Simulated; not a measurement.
**Frequency calculation of GeH2**

- system: GeH2, SMILES [GeH2]
- method: wB97M-V/def2-TZVPD, RKS

The geometry was optimised with wB97M-V/def2-TZVPD.

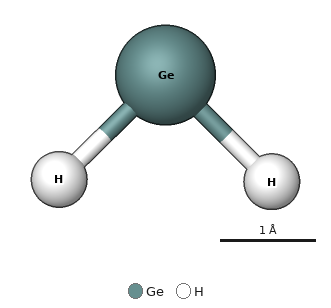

*The structure as given in the input (ball-and-stick view, seen at a tilt). Sticks mark near contacts.*

Bond lengths as drawn: Ge–H 1.59 Å.

Input
```yaml
crystal:
  periodic: [false, false, false]
  atoms:
    - {symbol: Ge, position_ang: [-0.566025, 0.402242, -0.261811]}
    - {symbol: H, position_ang: [0.779373, 0.742042, 0.506855]}
    - {symbol: H, position_ang: [-0.213348, -1.144284, -0.245044]}
basis:
  gaussian: {orbitals: def2-TZVPD}
hamiltonian: {xc: {name: wB97M-V}}
phonons: {temperatures: {t_min: 298.15, t_max: 298.15, t_step: 1}}
```

Command:
```bash
dft run molecule.yaml --threads 1 --pin off --max-ram 3480MiB --events-out events.jsonl --progress --plain --runs-dir runs
```

The program's output
```
Functional definition: wB97M-V
  name "wB97M-V"
  parameter omega = 0.3/bohr
  parameter cx = 0.15
  parameter cx01 = 1.007
  parameter cx10 = 0.259
  parameter css00 = 0.443
  parameter css04 = -1.437
  parameter css10 = -4.535
  parameter css20 = -3.390
  parameter css43 = 4.278
  parameter cos00 = 1.000
  parameter cos10 = 1.358
  parameter cos20 = 2.924
  parameter cos21 = -8.812
  parameter cos60 = -1.390
  parameter cos61 = 9.142
  parameter b = 6.0
  parameter c = 0.01
  gx(w, u) = 1 - cx + cx01*u + cx10*w
  gss(w, u) = css00 + css04*u^4 + css10*w + css20*w^2 + css43*w^4*u^3
  gos(w, u) = cos00 + cos10*w + (cos20 + cos21*u)*w^2 + (cos60 + cos61*u)*w^6
  exchange = spin_sum(e_x_unif_sr(omega)*gx(b97_w, b97_u_x)) + cx*exact_x_sr(omega) + exact_x_lr(omega)
  correlation = spin_sum(e_c_pw_mod_same_spin*gss(b97_w, b97_u_same))
      + integral(e_c_pw_mod_opposite_spin*gos(b97_w_opposite, b97_u_opposite)) + vv10(b, c)
516 factors; their error is unknown
181 factors; integrals over basis functions are off by at most 3.0e-6 eV
mean field evaluation 1: about -56545.3805 eV, gradient 1.3e1 eV
mean field evaluation 2: about -56545.5881 eV, gradient 1.1e1 eV
mean field evaluation 4: about -56545.6793 eV, gradient 2.9e-1 eV
mean field evaluation 8: about -56545.8193 eV, gradient 2.8e-3 eV
mean field -56545.81929040 eV, -2078.0205307894 hartree, gradient 1.1e-5 eV, S^2 0.000000; 0 other end points of the search recorded, 0 dependent functions left out
the calculation of the forces begins
reference -56545.81932421 eV, -2078.0205320316 hartree; 17, 17 occupied and 55, 55 virtual orbitals, 516 factors
these checks for a lower state are left out or cut short: stability, starts, cluster_reference, orbital_swaps, neighbouring_geometries, increment
516 factors; their error is unknown
181 factors; integrals over basis functions are off by at most 3.0e-6 eV
mean field evaluation 16: about -56545.6798 eV, gradient 1.6e-1 eV
mean field -56545.81925849 eV, -2078.0205296167 hartree, gradient 2.2e-6 eV, S^2 0.000000; 0 other end points of the search recorded, 0 dependent functions left out
the calculation of the forces begins
reference -56545.81929229 eV, -2078.0205308589 hartree; 17, 17 occupied and 55, 55 virtual orbitals, 516 factors
these checks for a lower state are left out or cut short: stability, starts, cluster_reference, orbital_swaps, neighbouring_geometries, increment
516 factors; their error is unknown
181 factors; integrals over basis functions are off by at most 3.0e-6 eV
mean field -56545.81925864 eV, -2078.0205296220 hartree, gradient 2.0e-6 eV, S^2 0.000000; 0 other end points of the search recorded, 0 dependent functions left out
the calculation of the forces begins
reference -56545.81929244 eV, -2078.0205308641 hartree; 17, 17 occupied and 55, 55 virtual orbitals, 516 factors
these checks for a lower state are left out or cut short: stability, starts, cluster_reference, orbital_swaps, neighbouring_geometries, increment
516 factors; their error is unknown
181 factors; integrals over basis functions are off by at most 3.0e-6 eV
mean field evaluation 32: about -56545.8192 eV, gradient 1.5e-5 eV
mean field -56545.81924876 eV, -2078.0205292590 hartree, gradient 1.8e-6 eV, S^2 0.000000; 0 other end points of the search recorded, 0 dependent functions left out
the calculation of the forces begins
reference -56545.81928256 eV, -2078.0205305012 hartree; 17, 17 occupied and 55, 55 virtual orbitals, 516 factors
these checks for a lower state are left out or cut short: stability, starts, cluster_reference, orbital_swaps, neighbouring_geometries, increment
516 factors; their error is unknown
181 factors; integrals over basis functions are off by at most 3.0e-6 eV
mean field -56545.81924845 eV, -2078.0205292477 hartree, gradient 2.8e-6 eV, S^2 0.000000; 0 other end points of the search recorded, 0 dependent functions left out
the calculation of the forces begins
reference -56545.81928225 eV, -2078.0205304898 hartree; 17, 17 occupied and 55, 55 virtual orbitals, 516 factors
these checks for a lower state are left out or cut short: stability, starts, cluster_reference, orbital_swaps, neighbouring_geometries, increment
516 factors; their error is unknown
181 factors; integrals over basis functions are off by at most 3.0e-6 eV
mean field -56545.81928680 eV, -2078.0205306571 hartree, gradient 9.3e-7 eV, S^2 0.000000; 0 other end points of the search recorded, 0 dependent functions left out
the calculation of the forces begins
reference -56545.81932060 eV, -2078.0205318992 hartree; 17, 17 occupied and 55, 55 virtual orbitals, 516 factors
these checks for a lower state are left out or cut short: stability, starts, cluster_reference, orbital_swaps, neighbouring_geometries, increment
516 factors; their error is unknown
181 factors; integrals over basis functions are off by at most 3.0e-6 eV
mean field -56545.81928679 eV, -2078.0205306567 hartree, gradient 9.8e-7 eV, S^2 0.000000; 0 other end points of the search recorded, 0 dependent functions left out
the calculation of the forces begins
reference -56545.81932060 eV, -2078.0205318989 hartree; 17, 17 occupied and 55, 55 virtual orbitals, 516 factors
Total energy: -56545.81932421 eV, -2078.0205320316 hartree
Atom 0 at    -0.566025     0.402242    -0.261811 Å, force    -0.000010     0.000007    -0.000004 eV/Å
Atom 1 at     0.779373     0.742042     0.506855 Å, force     0.000008     0.000003     0.000005 eV/Å
Atom 2 at    -0.213348    -1.144284    -0.245044 Å, force     0.000002    -0.000010    -0.000000 eV/Å
Dipole moment:    -0.028340     0.020140    -0.013108 e Å
Vibrations: 946.47 1957.76 1961.66 cm⁻¹, zero-point energy 0.301647 eV
```

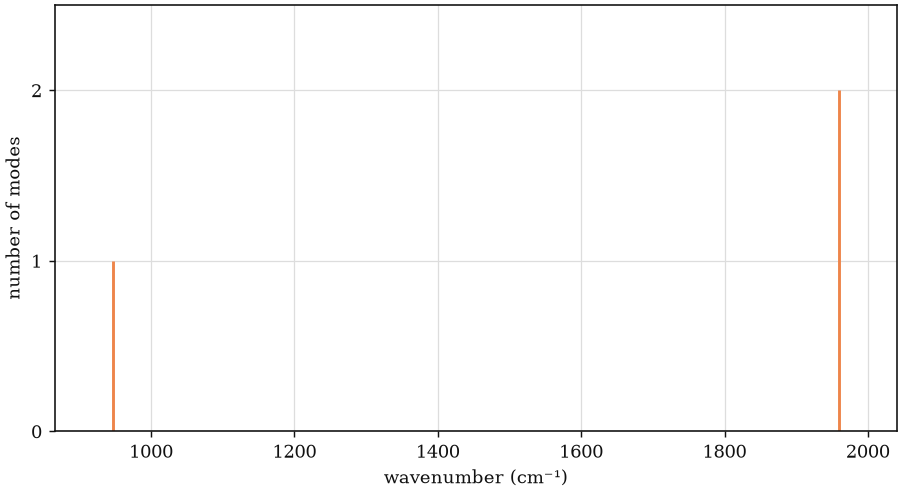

*Harmonic vibrational wavenumbers from the force constants; neighbouring modes closer than 5 cm⁻¹ are counted in one stick.*

3 modes from 946 to 1962 cm⁻¹, none imaginary.

Key numbers

| quantity | value |
| --- | --- |
| outcome | converged |
| total energy | −2078.020532 hartree |
| basis functions | 72 |
| largest force | 0.000 eV/Å |
| zero-point energy | 0.011085 hartree |
| dipole moment | 0.18 D |
| wavenumbers, lowest and highest | 946 and 1962 cm⁻¹ |
| hardware | 1 thread of Intel Xeon (Granite Rapids), 16 GiB of memory available, shared host |
| wall time | 8.7 s |
| peak memory | 0.16 GiB |
